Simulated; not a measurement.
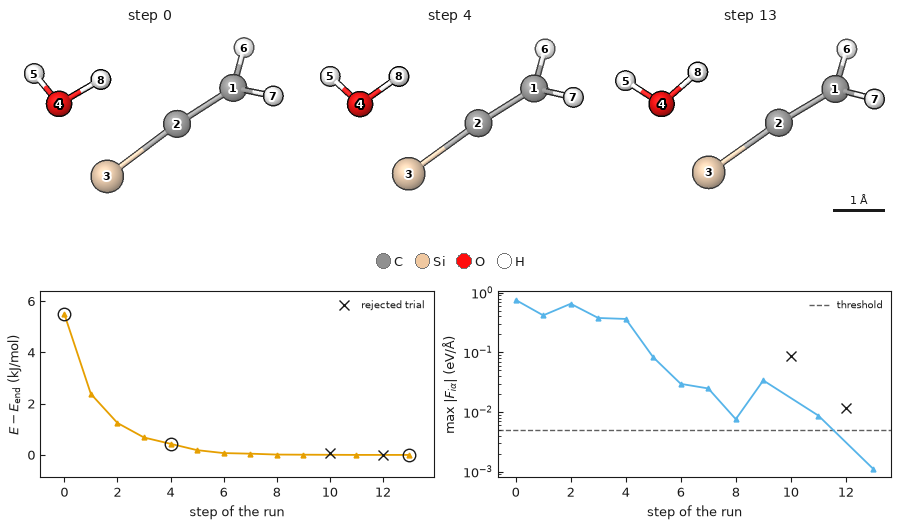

Frames of a relaxation of C₂H₄OSi, marked on the history of the run. Style: ball-and-stick. Shown at a tilt.

It is one of the separated reactants of a reaction.

Computed with RKS PBE0-D4/def2-TZVP. (force threshold 0.005 eV/Å; at most 200 steps)

**Describe the path.**

The largest move after the best rigid fit is that of H5, 0.26 Å. By element the largest moves are H 0.26 Å, Si 0.09 Å, O 0.05 Å, C 0.05 Å. Some distances before and after: Si3–O4 2.188 → 2.127 Å, C2–Si3 1.745 → 1.718 Å, C1–H6 1.111 → 1.092 Å, C1–C2 1.333 → 1.314 Å. Bond angles that change, for instance: H5–O4–H8 104.1° → 107.2°. After 11 accepted moves (13 points after the start) the energy has fallen by 5.50 kJ/mol. The largest force component goes from 0.76 to 0.0011 eV/Å. The line search rejected the trial steps at points 10, 12 of the run. From step 0 to 4: H5 moves most (0.11 Å), energy −5.07 kJ/mol. From step 4 to 13: H5 moves most (0.15 Å), energy −0.43 kJ/mol.

The PBE0-D4/def2-TZVP run behind this (8 atoms in its input) took 40 s of wall time on 2 threads of Arm Neoverse V2. Command: `dft run in.yaml --threads 2 --pin off --events-out ev --progress --plain --max-ram 4352MiB`. The host was shared, and the program was a development build.
